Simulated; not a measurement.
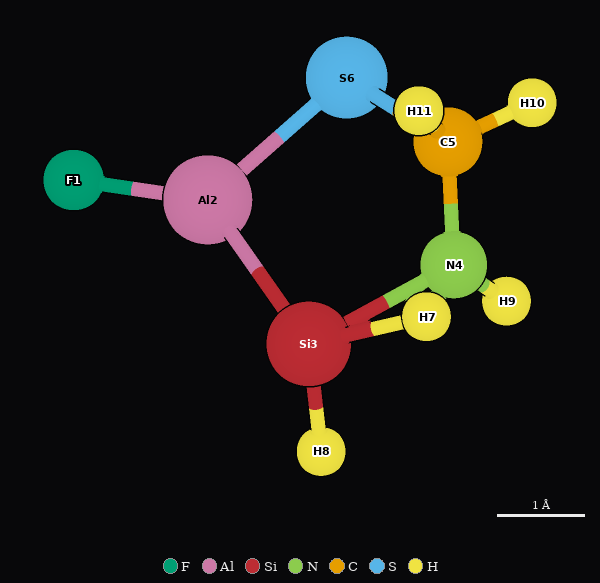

Figure 1. The starting structure (ball-and-stick view, seen at a tilt; atoms are numbered from 1 in the order of the input). Sticks mark near contacts.

## Molecular dynamics of CH5AlFNSSi (part 1 of 3)

- system: CH5AlFNSSi
- method: RKS B3LYP-D4/def2-SVP

It belongs to a series of runs on one base structure; here: dynamics from the highest image of the converged band. Figures and captions count atoms from 1; the log counts them from 0 in places.

Log:
```
Engine: dft, aarch64-unknown-linux-gnu
Functional definition: B3LYP
  parameter a0 = 0.2
  parameter ax = 0.72
  parameter ac = 0.81
  exchange = (1 - a0 - ax)*slater_x + ax*b88_x + a0*exact_x
  correlation = (1 - ac)*vwn_rpa_c + ac*lyp_c
1257 factors; integrals over basis functions are off by at most 3.1e-4 eV
mean field evaluation 1: about -30617.1970 eV, gradient 6.2e1 eV
mean field evaluation 2: about -30582.1811 eV, gradient 1.3e2 eV
mean field evaluation 4: about -30625.0366 eV, gradient 1.4e1 eV
mean field evaluation 8: about -30625.4502 eV, gradient 6.0e-1 eV
mean field evaluation 16: about -30625.4511 eV, gradient 1.6e-4 eV
mean field -30625.45107352 eV, -1125.4645682756 hartree, gradient 3.6e-5 eV, S^2 0.000000; 0 other end points of the search recorded, 0 dependent functions left out
the calculation of the forces begins
reference -30625.45134933 eV, -1125.4645784115 hartree; 35, 35 occupied and 86, 86 virtual orbitals, 1257 factors
md step     0: t =     0.00 fs  T =   300.0 K  F+E_penalty+E_count = -30625.99858863 eV  E_kin = 0.349002 eV  conserved = -30625.64958663 eV  (30 SCF iters)
these checks for a lower state are left out or cut short: starts, cluster_reference, orbital_swaps, neighbouring_geometries, increment
1257 factors; integrals over basis functions are off by at most 3.2e-4 eV
mean field -30625.44980739 eV, -1125.4645217463 hartree, gradient 7.5e-6 eV, S^2 0.000000; 0 other end points of the search recorded, 0 dependent functions left out
the calculation of the forces begins
reference -30625.45008334 eV, -1125.4645318872 hartree; 35, 35 occupied and 86, 86 virtual orbitals, 1257 factors
md step     1: t =     0.50 fs  T =   298.3 K  F+E_penalty+E_count = -30625.99659591 eV  E_kin = 0.347046 eV  conserved = -30625.64954995 eV  (32 SCF iters, 3 dispersion substeps)
[... from here on the SCF iterations and repeated set-up lines of each step are left out, up to the last step ...]
md step     2: t =     1.00 fs  T =   293.9 K  F+E_penalty+E_count = -30625.99131002 eV  E_kin = 0.341848 eV  conserved = -30625.64946184 eV  (32 SCF iters, 3 dispersion substeps)
md step     3: t =     1.50 fs  T =   287.8 K  F+E_penalty+E_count = -30625.98409833 eV  E_kin = 0.334752 eV  conserved = -30625.64934677 eV  (32 SCF iters, 3 dispersion substeps)
md step     4: t =     2.00 fs  T =   281.6 K  F+E_penalty+E_count = -30625.97677653 eV  E_kin = 0.327548 eV  conserved = -30625.64922851 eV  (32 SCF iters, 3 dispersion substeps)
md step     5: t =     2.50 fs  T =   276.9 K  F+E_penalty+E_count = -30625.97122717 eV  E_kin = 0.322101 eV  conserved = -30625.64912639 eV  (32 SCF iters, 3 dispersion substeps)
md step     6: t =     3.00 fs  T =   275.1 K  F+E_penalty+E_count = -30625.96909156 eV  E_kin = 0.320040 eV  conserved = -30625.64905178 eV  (32 SCF iters, 3 dispersion substeps)
md step     7: t =     3.50 fs  T =   277.3 K  F+E_penalty+E_count = -30625.97158275 eV  E_kin = 0.322574 eV  conserved = -30625.64900844 eV  (31 SCF iters, 3 dispersion substeps)
md step     8: t =     4.00 fs  T =   284.0 K  F+E_penalty+E_count = -30625.97943309 eV  E_kin = 0.330442 eV  conserved = -30625.64899102 eV  (31 SCF iters, 3 dispersion substeps)
md step     9: t =     4.50 fs  T =   295.7 K  F+E_penalty+E_count = -30625.99298515 eV  E_kin = 0.343999 eV  conserved = -30625.64898615 eV  (31 SCF iters, 3 dispersion substeps)
md step    10: t =     5.00 fs  T =   312.4 K  F+E_penalty+E_count = -30626.01241524 eV  E_kin = 0.363441 eV  conserved = -30625.64897457 eV  (33 SCF iters, 3 dispersion substeps)
md step    11: t =     5.50 fs  T =   334.5 K  F+E_penalty+E_count = -30626.03805429 eV  E_kin = 0.389120 eV  conserved = -30625.64893471 eV  (32 SCF iters, 3 dispersion substeps)
md step    12: t =     6.00 fs  T =   362.6 K  F+E_penalty+E_count = -30626.07073147 eV  E_kin = 0.421879 eV  conserved = -30625.64885236 eV  (33 SCF iters, 3 dispersion substeps)
md step    13: t =     6.50 fs  T =   398.2 K  F+E_penalty+E_count = -30626.11200520 eV  E_kin = 0.463277 eV  conserved = -30625.64872865 eV  (33 SCF iters, 3 dispersion substeps)
md step    14: t =     7.00 fs  T =   443.2 K  F+E_penalty+E_count = -30626.16413557 eV  E_kin = 0.515547 eV  conserved = -30625.64858889 eV  (32 SCF iters, 3 dispersion substeps)
md step    15: t =     7.50 fs  T =   499.6 K  F+E_penalty+E_count = -30626.22969168 eV  E_kin = 0.581212 eV  conserved = -30625.64847929 eV  (32 SCF iters, 3 dispersion substeps)
md step    16: t =     8.00 fs  T =   569.4 K  F+E_penalty+E_count = -30626.31084471 eV  E_kin = 0.662393 eV  conserved = -30625.64845198 eV  (32 SCF iters, 3 dispersion substeps)
md step    17: t =     8.50 fs  T =   653.3 K  F+E_penalty+E_count = -30626.40857884 eV  E_kin = 0.760035 eV  conserved = -30625.64854339 eV  (31 SCF iters, 3 dispersion substeps)
md step    18: t =     9.00 fs  T =   750.8 K  F+E_penalty+E_count = -30626.52214505 eV  E_kin = 0.873386 eV  conserved = -30625.64875944 eV  (30 SCF iters, 3 dispersion substeps)
md step    19: t =     9.50 fs  T =   859.5 K  F+E_penalty+E_count = -30626.64897912 eV  E_kin = 0.999904 eV  conserved = -30625.64907511 eV  (32 SCF iters, 3 dispersion substeps)
md step    20: t =    10.00 fs  T =   976.2 K  F+E_penalty+E_count = -30626.78508255 eV  E_kin = 1.135634 eV  conserved = -30625.64944862 eV  (32 SCF iters, 3 dispersion substeps)
md step    21: t =    10.50 fs  T =  1096.7 K  F+E_penalty+E_count = -30626.92565740 eV  E_kin = 1.275818 eV  conserved = -30625.64983941 eV  (32 SCF iters, 3 dispersion substeps)
md step    22: t =    11.00 fs  T =  1216.8 K  F+E_penalty+E_count = -30627.06572780 eV  E_kin = 1.415513 eV  conserved = -30625.65021508 eV  (32 SCF iters, 3 dispersion substeps)
md step    23: t =    11.50 fs  T =  1332.4 K  F+E_penalty+E_count = -30627.20061820 eV  E_kin = 1.550066 eV  conserved = -30625.65055221 eV  (31 SCF iters, 3 dispersion substeps)
md step    24: t =    12.00 fs  T =  1440.2 K  F+E_penalty+E_count = -30627.32626891 eV  E_kin = 1.675431 eV  conserved = -30625.65083840 eV  (31 SCF iters, 3 dispersion substeps)
md step    25: t =    12.50 fs  T =  1537.2 K  F+E_penalty+E_count = -30627.43938726 eV  E_kin = 1.788319 eV  conserved = -30625.65106818 eV  (32 SCF iters, 3 dispersion substeps)
md step    26: t =    13.00 fs  T =  1621.4 K  F+E_penalty+E_count = -30627.53748471 eV  E_kin = 1.886242 eV  conserved = -30625.65124269 eV  (31 SCF iters, 3 dispersion substeps)
md step    27: t =    13.50 fs  T =  1691.2 K  F+E_penalty+E_count = -30627.61883502 eV  E_kin = 1.967471 eV  conserved = -30625.65136385 eV  (31 SCF iters, 3 dispersion substeps)
md step    28: t =    14.00 fs  T =  1745.8 K  F+E_penalty+E_count = -30627.68240693 eV  E_kin = 2.030970 eV  conserved = -30625.65143733 eV  (30 SCF iters, 3 dispersion substeps)
md step    29: t =    14.50 fs  T =  1784.8 K  F+E_penalty+E_count = -30627.72776355 eV  E_kin = 2.076291 eV  conserved = -30625.65147220 eV  (30 SCF iters, 3 dispersion substeps)
md step    30: t =    15.00 fs  T =  1808.1 K  F+E_penalty+E_count = -30627.75493837 eV  E_kin = 2.103466 eV  conserved = -30625.65147199 eV  (30 SCF iters, 3 dispersion substeps)
md step    31: t =    15.50 fs  T =  1816.3 K  F+E_penalty+E_count = -30627.76436669 eV  E_kin = 2.112930 eV  conserved = -30625.65143632 eV  (30 SCF iters, 3 dispersion substeps)
md step    32: t =    16.00 fs  T =  1809.9 K  F+E_penalty+E_count = -30627.75687902 eV  E_kin = 2.105522 eV  conserved = -30625.65135750 eV  (30 SCF iters, 3 dispersion substeps)
md step    33: t =    16.50 fs  T =  1790.1 K  F+E_penalty+E_count = -30627.73377832 eV  E_kin = 2.082552 eV  conserved = -30625.65122649 eV  (30 SCF iters, 3 dispersion substeps)
md step    34: t =    17.00 fs  T =  1758.7 K  F+E_penalty+E_count = -30627.69700227 eV  E_kin = 2.045969 eV  conserved = -30625.65103278 eV  (30 SCF iters, 3 dispersion substeps)
md step    35: t =    17.50 fs  T =  1717.9 K  F+E_penalty+E_count = -30627.64926151 eV  E_kin = 1.998478 eV  conserved = -30625.65078337 eV  (30 SCF iters, 3 dispersion substeps)
md step    36: t =    18.00 fs  T =  1670.6 K  F+E_penalty+E_count = -30627.59398966 eV  E_kin = 1.943481 eV  conserved = -30625.65050889 eV  (30 SCF iters, 3 dispersion substeps)
md step    37: t =    18.50 fs  T =  1620.1 K  F+E_penalty+E_count = -30627.53495035 eV  E_kin = 1.884692 eV  conserved = -30625.65025790 eV  (30 SCF iters, 3 dispersion substeps)
md step    38: t =    19.00 fs  T =  1569.2 K  F+E_penalty+E_count = -30627.47557780 eV  E_kin = 1.825501 eV  conserved = -30625.65007656 eV  (29 SCF iters, 3 dispersion substeps)
md step    39: t =    19.50 fs  T =  1520.1 K  F+E_penalty+E_count = -30627.41832953 eV  E_kin = 1.768343 eV  conserved = -30625.64998701 eV  (30 SCF iters, 3 dispersion substeps)
md step    40: t =    20.00 fs  T =  1473.7 K  F+E_penalty+E_count = -30627.36434707 eV  E_kin = 1.714368 eV  conserved = -30625.64997901 eV  (30 SCF iters, 3 dispersion substeps)
md step    41: t =    20.50 fs  T =  1430.0 K  F+E_penalty+E_count = -30627.31358095 eV  E_kin = 1.663566 eV  conserved = -30625.65001467 eV  (30 SCF iters, 3 dispersion substeps)
md step    42: t =    21.00 fs  T =  1388.5 K  F+E_penalty+E_count = -30627.26531976 eV  E_kin = 1.615270 eV  conserved = -30625.65005001 eV  (30 SCF iters, 3 dispersion substeps)
md step    43: t =    21.50 fs  T =  1348.5 K  F+E_penalty+E_count = -30627.21883139 eV  E_kin = 1.568775 eV  conserved = -30625.65005684 eV  (30 SCF iters, 3 dispersion substeps)
md step    44: t =    22.00 fs  T =  1309.8 K  F+E_penalty+E_count = -30627.17380790 eV  E_kin = 1.523781 eV  conserved = -30625.65002700 eV  (30 SCF iters, 3 dispersion substeps)
md step    45: t =    22.50 fs  T =  1272.7 K  F+E_penalty+E_count = -30627.13049590 eV  E_kin = 1.480526 eV  conserved = -30625.64997027 eV  (30 SCF iters, 3 dispersion substeps)
md step    46: t =    23.00 fs  T =  1237.5 K  F+E_penalty+E_count = -30627.08954390 eV  E_kin = 1.439638 eV  conserved = -30625.64990606 eV  (31 SCF iters, 3 dispersion substeps)
md step    47: t =    23.50 fs  T =  1205.0 K  F+E_penalty+E_count = -30627.05169625 eV  E_kin = 1.401841 eV  conserved = -30625.64985514 eV  (31 SCF iters, 3 dispersion substeps)
md step    48: t =    24.00 fs  T =  1175.6 K  F+E_penalty+E_count = -30627.01748659 eV  E_kin = 1.367654 eV  conserved = -30625.64983245 eV  (30 SCF iters, 3 dispersion substeps)
md step    49: t =    24.50 fs  T =  1149.5 K  F+E_penalty+E_count = -30626.98706120 eV  E_kin = 1.337216 eV  conserved = -30625.64984547 eV  (30 SCF iters, 3 dispersion substeps)
md step    50: t =    25.00 fs  T =  1126.3 K  F+E_penalty+E_count = -30626.96018281 eV  E_kin = 1.310287 eV  conserved = -30625.64989605 eV  (31 SCF iters, 3 dispersion substeps)
md step    51: t =    25.50 fs  T =  1105.7 K  F+E_penalty+E_count = -30626.93633197 eV  E_kin = 1.286351 eV  conserved = -30625.64998131 eV  (31 SCF iters, 3 dispersion substeps)
md step    52: t =    26.00 fs  T =  1087.1 K  F+E_penalty+E_count = -30626.91475617 eV  E_kin = 1.264659 eV  conserved = -30625.65009733 eV  (30 SCF iters, 3 dispersion substeps)
md step    53: t =    26.50 fs  T =  1069.4 K  F+E_penalty+E_count = -30626.89435341 eV  E_kin = 1.244113 eV  conserved = -30625.65024072 eV  (30 SCF iters, 3 dispersion substeps)
md step    54: t =    27.00 fs  T =  1051.3 K  F+E_penalty+E_count = -30626.87341713 eV  E_kin = 1.223013 eV  conserved = -30625.65040379 eV  (30 SCF iters, 3 dispersion substeps)
md step    55: t =    27.50 fs  T =  1030.7 K  F+E_penalty+E_count = -30626.84958694 eV  E_kin = 1.199015 eV  conserved = -30625.65057217 eV  (30 SCF iters, 3 dispersion substeps)
md step    56: t =    28.00 fs  T =  1005.3 K  F+E_penalty+E_count = -30626.82023363 eV  E_kin = 1.169501 eV  conserved = -30625.65073289 eV  (30 SCF iters, 3 dispersion substeps)
md step    57: t =    28.50 fs  T =   973.1 K  F+E_penalty+E_count = -30626.78293640 eV  E_kin = 1.132053 eV  conserved = -30625.65088353 eV  (31 SCF iters, 3 dispersion substeps)
md step    58: t =    29.00 fs  T =   932.4 K  F+E_penalty+E_count = -30626.73569792 eV  E_kin = 1.084675 eV  conserved = -30625.65102274 eV  (30 SCF iters, 3 dispersion substeps)
md step    59: t =    29.50 fs  T =   881.9 K  F+E_penalty+E_count = -30626.67702867 eV  E_kin = 1.025903 eV  conserved = -30625.65112555 eV  (31 SCF iters, 3 dispersion substeps)
md step    60: t =    30.00 fs  T =   821.1 K  F+E_penalty+E_count = -30626.60633949 eV  E_kin = 0.955222 eV  conserved = -30625.65111746 eV  (31 SCF iters, 3 dispersion substeps)
md step    61: t =    30.50 fs  T =   751.4 K  F+E_penalty+E_count = -30626.52502294 eV  E_kin = 0.874143 eV  conserved = -30625.65088021 eV  (31 SCF iters, 3 dispersion substeps)
md step    62: t =    31.00 fs  T =   677.2 K  F+E_penalty+E_count = -30626.43810421 eV  E_kin = 0.787791 eV  conserved = -30625.65031332 eV  (31 SCF iters, 3 dispersion substeps)
md step    63: t =    31.50 fs  T =   606.9 K  F+E_penalty+E_count = -30626.35552591 eV  E_kin = 0.706088 eV  conserved = -30625.64943745 eV  (32 SCF iters, 3 dispersion substeps)
md step    64: t =    32.00 fs  T =   552.8 K  F+E_penalty+E_count = -30626.29157556 eV  E_kin = 0.643106 eV  conserved = -30625.64846962 eV  (31 SCF iters, 3 dispersion substeps)
md step    65: t =    32.50 fs  T =   527.5 K  F+E_penalty+E_count = -30626.26145887 eV  E_kin = 0.613681 eV  conserved = -30625.64777754 eV  (31 SCF iters, 3 dispersion substeps)
md step    66: t =    33.00 fs  T =   539.9 K  F+E_penalty+E_count = -30626.27581080 eV  E_kin = 0.628124 eV  conserved = -30625.64768640 eV  (31 SCF iters, 3 dispersion substeps)
md step    67: t =    33.50 fs  T =   591.1 K  F+E_penalty+E_count = -30626.33596047 eV  E_kin = 0.687695 eV  conserved = -30625.64826530 eV  (32 SCF iters, 3 dispersion substeps)
md step    68: t =    34.00 fs  T =   673.7 K  F+E_penalty+E_count = -30626.43297929 eV  E_kin = 0.783703 eV  conserved = -30625.64927620 eV  (30 SCF iters, 3 dispersion substeps)
md step    69: t =    34.50 fs  T =   774.4 K  F+E_penalty+E_count = -30626.55120650 eV  E_kin = 0.900873 eV  conserved = -30625.65033319 eV  (30 SCF iters, 3 dispersion substeps)
md step    70: t =    35.00 fs  T =   879.2 K  F+E_penalty+E_count = -30626.67398247 eV  E_kin = 1.022856 eV  conserved = -30625.65112599 eV  (30 SCF iters, 3 dispersion substeps)
md step    71: t =    35.50 fs  T =   977.2 K  F+E_penalty+E_count = -30626.78837088 eV  E_kin = 1.136834 eV  conserved = -30625.65153676 eV  (31 SCF iters, 3 dispersion substeps)
md step    72: t =    36.00 fs  T =  1062.0 K  F+E_penalty+E_count = -30626.88710063 eV  E_kin = 1.235483 eV  conserved = -30625.65161774 eV  (30 SCF iters, 3 dispersion substeps)
md step    73: t =    36.50 fs  T =  1131.7 K  F+E_penalty+E_count = -30626.96799056 eV  E_kin = 1.316495 eV  conserved = -30625.65149525 eV  (30 SCF iters, 3 dispersion substeps)
md step    74: t =    37.00 fs  T =  1187.0 K  F+E_penalty+E_count = -30627.03220013 eV  E_kin = 1.380915 eV  conserved = -30625.65128524 eV  (30 SCF iters, 3 dispersion substeps)
md step    75: t =    37.50 fs  T =  1230.5 K  F+E_penalty+E_count = -30627.08254566 eV  E_kin = 1.431486 eV  conserved = -30625.65105974 eV  (30 SCF iters, 3 dispersion substeps)
md step    76: t =    38.00 fs  T =  1265.0 K  F+E_penalty+E_count = -30627.12244623 eV  E_kin = 1.471598 eV  conserved = -30625.65084784 eV  (30 SCF iters, 3 dispersion substeps)
md step    77: t =    38.50 fs  T =  1293.5 K  F+E_penalty+E_count = -30627.15544451 eV  E_kin = 1.504790 eV  conserved = -30625.65065497 eV  (30 SCF iters, 3 dispersion substeps)
md step    78: t =    39.00 fs  T =  1318.9 K  F+E_penalty+E_count = -30627.18486606 eV  E_kin = 1.534380 eV  conserved = -30625.65048595 eV  (30 SCF iters, 3 dispersion substeps)
md step    79: t =    39.50 fs  T =  1343.5 K  F+E_penalty+E_count = -30627.21327690 eV  E_kin = 1.562930 eV  conserved = -30625.65034738 eV  (30 SCF iters, 3 dispersion substeps)
md step    80: t =    40.00 fs  T =  1368.4 K  F+E_penalty+E_count = -30627.24210765 eV  E_kin = 1.591863 eV  conserved = -30625.65024419 eV  (30 SCF iters, 3 dispersion substeps)
md step    81: t =    40.50 fs  T =  1394.0 K  F+E_penalty+E_count = -30627.27191369 eV  E_kin = 1.621729 eV  conserved = -30625.65018502 eV  (30 SCF iters, 3 dispersion substeps)
md step    82: t =    41.00 fs  T =  1420.6 K  F+E_penalty+E_count = -30627.30281611 eV  E_kin = 1.652638 eV  conserved = -30625.65017784 eV  (30 SCF iters, 3 dispersion substeps)
md step    83: t =    41.50 fs  T =  1447.9 K  F+E_penalty+E_count = -30627.33464439 eV  E_kin = 1.684428 eV  conserved = -30625.65021599 eV  (30 SCF iters, 3 dispersion substeps)
md step    84: t =    42.00 fs  T =  1475.6 K  F+E_penalty+E_count = -30627.36690982 eV  E_kin = 1.716632 eV  conserved = -30625.65027773 eV  (30 SCF iters, 3 dispersion substeps)
md step    85: t =    42.50 fs  T =  1503.0 K  F+E_penalty+E_count = -30627.39888228 eV  E_kin = 1.748548 eV  conserved = -30625.65033445 eV  (30 SCF iters, 3 dispersion substeps)
md step    86: t =    43.00 fs  T =  1529.6 K  F+E_penalty+E_count = -30627.42985809 eV  E_kin = 1.779491 eV  conserved = -30625.65036710 eV  (30 SCF iters, 3 dispersion substeps)
md step    87: t =    43.50 fs  T =  1555.0 K  F+E_penalty+E_count = -30627.45941725 eV  E_kin = 1.809045 eV  conserved = -30625.65037241 eV  (30 SCF iters, 3 dispersion substeps)
md step    88: t =    44.00 fs  T =  1579.2 K  F+E_penalty+E_count = -30627.48749106 eV  E_kin = 1.837131 eV  conserved = -30625.65036014 eV  (30 SCF iters, 3 dispersion substeps)
md step    89: t =    44.50 fs  T =  1602.2 K  F+E_penalty+E_count = -30627.51422466 eV  E_kin = 1.863877 eV  conserved = -30625.65034731 eV  (30 SCF iters, 3 dispersion substeps)
md step    90: t =    45.00 fs  T =  1624.1 K  F+E_penalty+E_count = -30627.53972408 eV  E_kin = 1.889373 eV  conserved = -30625.65035115 eV  (30 SCF iters, 3 dispersion substeps)
md step    91: t =    45.50 fs  T =  1644.8 K  F+E_penalty+E_count = -30627.56382268 eV  E_kin = 1.913439 eV  conserved = -30625.65038406 eV  (30 SCF iters, 3 dispersion substeps)
md step    92: t =    46.00 fs  T =  1663.8 K  F+E_penalty+E_count = -30627.58598709 eV  E_kin = 1.935536 eV  conserved = -30625.65045102 eV  (30 SCF iters, 3 dispersion substeps)
md step    93: t =    46.50 fs  T =  1680.3 K  F+E_penalty+E_count = -30627.60534416 eV  E_kin = 1.954790 eV  conserved = -30625.65055460 eV  (30 SCF iters, 3 dispersion substeps)
md step    94: t =    47.00 fs  T =  1693.3 K  F+E_penalty+E_count = -30627.62062937 eV  E_kin = 1.969935 eV  conserved = -30625.65069449 eV  (30 SCF iters, 3 dispersion substeps)
md step    95: t =    47.50 fs  T =  1701.3 K  F+E_penalty+E_count = -30627.63009348 eV  E_kin = 1.979233 eV  conserved = -30625.65086087 eV  (30 SCF iters, 3 dispersion substeps)
md step    96: t =    48.00 fs  T =  1702.5 K  F+E_penalty+E_count = -30627.63160927 eV  E_kin = 1.980571 eV  conserved = -30625.65103834 eV  (30 SCF iters, 3 dispersion substeps)
md step    97: t =    48.50 fs  T =  1694.7 K  F+E_penalty+E_count = -30627.62277816 eV  E_kin = 1.971565 eV  conserved = -30625.65121302 eV  (30 SCF iters, 3 dispersion substeps)
md step    98: t =    49.00 fs  T =  1675.8 K  F+E_penalty+E_count = -30627.60094698 eV  E_kin = 1.949583 eV  conserved = -30625.65136428 eV  (28 SCF iters, 3 dispersion substeps)
md step    99: t =    49.50 fs  T =  1643.6 K  F+E_penalty+E_count = -30627.56348868 eV  E_kin = 1.912021 eV  conserved = -30625.65146804 eV  (30 SCF iters, 3 dispersion substeps)
md step   100: t =    50.00 fs  T =  1596.1 K  F+E_penalty+E_count = -30627.50834517 eV  E_kin = 1.856846 eV  conserved = -30625.65149950 eV  (30 SCF iters, 3 dispersion substeps)
these checks for a lower state are left out or cut short: starts, cluster_reference, orbital_swaps, neighbouring_geometries, increment
1257 factors; integrals over basis functions are off by at most 5.4e-4 eV
mean field -30626.90043151 eV, -1125.5178311991 hartree, gradient 4.9e-6 eV, S^2 0.000000; 0 other end points of the search recorded, 0 dependent functions left out
the calculation of the forces begins
reference -30626.90071467 eV, -1125.5178416050 hartree; 35, 35 occupied and 86, 86 virtual orbitals, 1257 factors
1257 factors; integrals over basis functions are off by at most 5.4e-4 eV
mean field evaluation 832: about -30626.8810 eV, gradient 2.8e-1 eV
mean field -30626.90043151 eV, -1125.5178311991 hartree, gradient 4.9e-6 eV, S^2 0.000000; 1 other end points of the search recorded, 0 dependent functions left out
the calculation of the forces begins
reference -30626.90071467 eV, -1125.5178416050 hartree; 35, 35 occupied and 86, 86 virtual orbitals, 1257 factors
md step   101: t =    50.50 fs  T =  1532.7 K  F+E_penalty+E_count = -30627.43454335 eV  E_kin = 1.783109 eV  conserved = -30625.65143454 eV  (28 SCF iters, 3 dispersion substeps)
```

Cost: the B3LYP-D4/def2-SVP dynamics run behind this (11 atoms in its input) needed 7.8 min (wall time) on 2 threads of Arm Neoverse V1, with a peak memory of 0.3 GiB. The command was `dft run input.yaml --threads 2 --pin off --max-ram 3072MiB --backend cpu --events-out ev --progress --plain --runs-dir out`. The host was shared with other jobs. The program was a development build.
